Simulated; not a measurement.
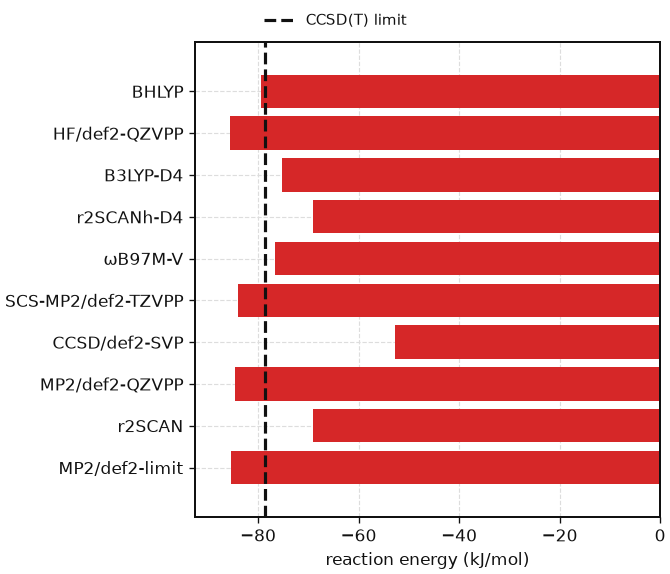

Electronic reaction energy of GeSi₂H₈ ([SiH3][SiH2][GeH3]) + CH₄BFO₂ (OBOCF) → BSi₂H₇O₂ (OBO[SiH2][SiH3]) + CH₅FGe (F[CH2][GeH3]) (SMILES in brackets) at several levels (functionals in def2-TZVPP unless a basis is named), isolated molecules at PBE0-D4 triple-zeta geometries, minima by their frequencies, no zero-point or thermal terms. The line is frozen-core CCSD(T) at the basis limit (MP2 extrapolated from triple and quadruple zeta, plus CCSD(T) less MP2 in a smaller set). No dispersion term is added to BHLYP and r2SCAN. The distance of SCS-MP2/def2-TZVPP, CCSD/def2-SVP and MP2/def2-QZVPP to the limit includes basis error.

What do zero-point energy and temperature add?

Answer. Zero-point change −3.1 kJ/mol; at 298.15 K and 1 bar the CCSD(T) limit plus thermal terms gives an enthalpy of reaction of −81.5 and a free energy of −81.2 kJ/mol (harmonic PBE0-D4 modes, ideal gas).

Give the values.

Answer.
| level | kJ/mol | less CCSD(T) limit |
| --- | --- | --- |
| BHLYP | −79.5 | −1.0 |
| HF/def2-QZVPP | −85.7 | −7.1 |
| B3LYP-D4 | −75.3 | 3.2 |
| r2SCANh-D4 | −69.2 | 9.4 |
| ωB97M-V | −76.7 | 1.8 |
| SCS-MP2/def2-TZVPP | −84.1 | −5.6 |
| CCSD/def2-SVP | −52.7 | 25.8 |
| MP2/def2-QZVPP | −84.5 | −6.0 |
| r2SCAN | −69.1 | 9.4 |
| MP2/def2-limit | −85.3 | −6.8 |
| CCSD(T) limit | −78.5 | 0.0 |

Note: no scalar relativity up to krypton; outer-core shells are correlated without core-valence functions, which makes the correlated values less sure; one conformer of each flexible molecule.
